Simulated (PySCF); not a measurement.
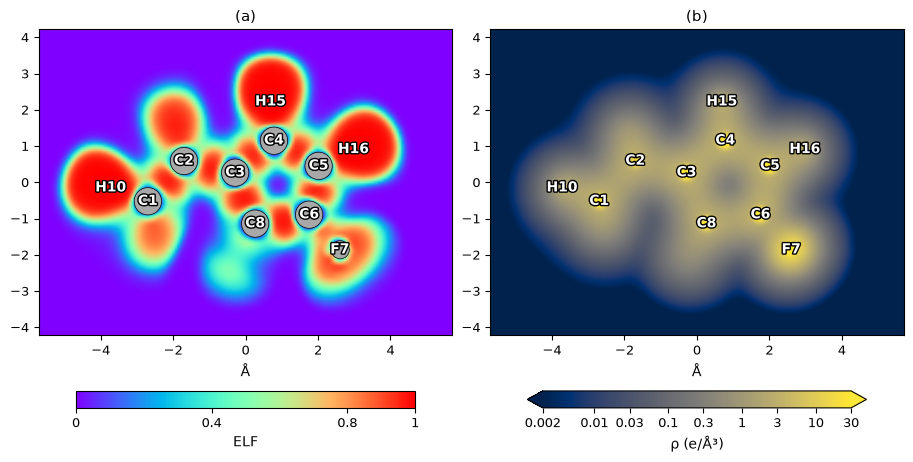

Figure 1: C$_{7}$H$_{8}$F$_{2}$ (charge +1, doublet). (a) ELF; (b) total electron density on the plane of atoms C6, C5 and H16. Grey discs cover the atomic cores in the ELF map.

Geometry: GFN2-xTB.

Theory: PySCF 2.14.0, density-fitted response routines, UKS B3LYP, pcH-1 on C F H, non-relativistic, mean-field spin-orbit, GIAO.

Input

```
{"job": {"kind": "epr", "basis": "pcH-1"}, "charge": 1, "multiplicity": 2}
C      2.267558     0.286850     0.555675
C      1.289200    -0.789608     0.142925
C     -0.104290    -0.401302    -0.026148
C     -1.199033    -1.233746    -0.203607
C     -2.368853    -0.487359    -0.475769
C     -2.044182     0.845507    -0.464776
F     -2.826306     1.847840    -0.707084
C     -0.597562     1.031030    -0.062874
F      0.112471     1.831427    -0.897591
H      3.265152    -0.133327     0.647106
H      1.987592     0.730684     1.510972
H      2.310639     1.096724    -0.173826
H      1.631926    -1.238576    -0.807757
H      1.332923    -1.652873     0.826780
H     -1.173868    -2.309247    -0.151624
H     -3.345667    -0.897974    -0.665206
H     -0.544699     1.485981     0.942893
```

Launched as:

```sh
OMP_NUM_THREADS=1 python probes_run.py task.json out
```

> Read the bonding off the picture.

- Atoms in the plane: C, F and H.
- C–F (1.29 Å): ρ at the midpoint is about 2.6 e/Å³; the ELF peaks at about 0.85 between the atoms: a polar covalent bond.
- C–C (1.37 Å): ρ at the midpoint is about 2.2 e/Å³; the ELF peaks at about 0.95 between the atoms: a covalent bond.
- C–H (1.08 Å): ρ is about 2.1 e/Å³ halfway; the ELF climbs to about 1 towards the hydrogen, as it does in any bond to H: a covalent bond by its length.
- C–C (1.41 Å): the density is about 2 e/Å³ at the midpoint; the ELF peaks at about 0.95 between the atoms (a covalent bond).
- C–C (1.46 Å): the density is about 1.9 e/Å³ at the midpoint; the ELF peaks at about 0.95 between the atoms (a covalent bond).
- The ELF also peaks beside F7, away from the bonds: non-bonding electrons, paired or unpaired.

Run time: the PySCF run behind this (17 atoms in its input) needed 1.9 min of wall time on one thread of Arm Neoverse V1, with a peak memory of 1.1 GiB. The host was shared with other jobs, which can slow a run.
